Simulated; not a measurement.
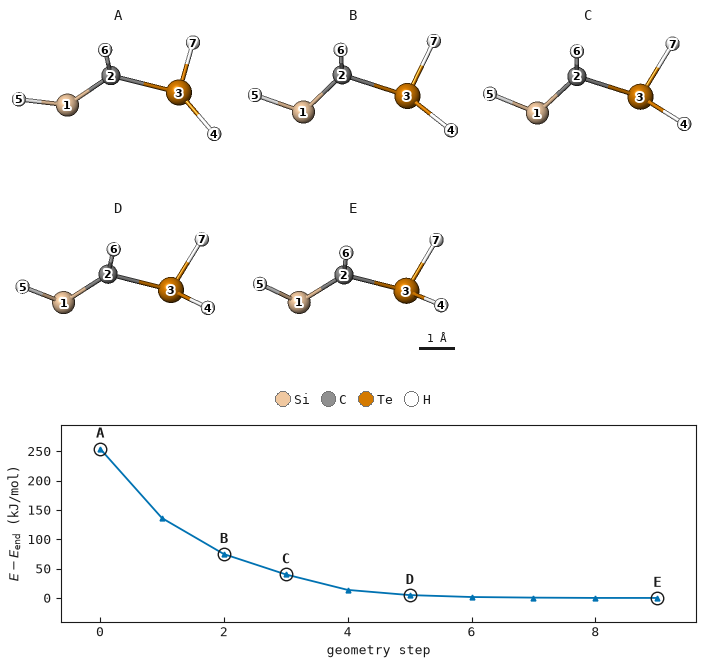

Frames of a relaxation of CH4SiTe, marked on the history of the run. A ball-and-stick model, seen face on.

It is one of the separated reactants of a reaction.

All numbers below come from RKS PBE-D4/def2-SVP. (force threshold 0.03 eV/Å; at most 250 steps)

### What happens along the run?

The largest move after the best rigid fit is that of H4, 0.72 Å. By element the largest moves are H 0.72 Å, Te 0.56 Å, Si 0.30 Å, C 0.19 Å. Some distances before and after: Si1–C2 1.703 → 1.814 Å, Si1–H5 1.481 → 1.550 Å, Te3–H7 1.666 → 1.722 Å, Te3–H4 1.690 → 1.723 Å. Bond angles that change, for instance: H4–Te3–H7 128.2° → 85.0°, C2–Si1–H5 122.7° → 94.1°, C2–Te3–H4 133.3° → 105.1°. Over 9 geometry steps the energy falls by 254.4 kJ/mol. Largest force component: 2.4 eV/Å at the start, 0.0049 eV/Å at the end. The run took 8 s on 2 threads of Intel Xeon 6975P-C, with other jobs on the host. From step 0 to 2: Te3 moves most (0.39 Å), energy −179.7 kJ/mol. From step 2 to 3: H4 moves most (0.19 Å), energy −34.7 kJ/mol. From step 3 to 5: H4 moves most (0.34 Å), energy −35.2 kJ/mol. From step 5 to 9: H6 moves most (0.14 Å), energy −4.86 kJ/mol.

```
step  E − E(0), kJ/mol  largest force component, eV/Å
   0              0.00                         2.3668
   1           -118.31                         2.2050
   2           -179.68                         1.0839
   3           -214.34                         1.0781
   4           -240.73                         0.5656
   5           -249.57                         0.4800
   6           -252.85                         0.2551
   7           -253.88                         0.1764
   8           -254.40                         0.0661
   9           -254.43                         0.0049
```
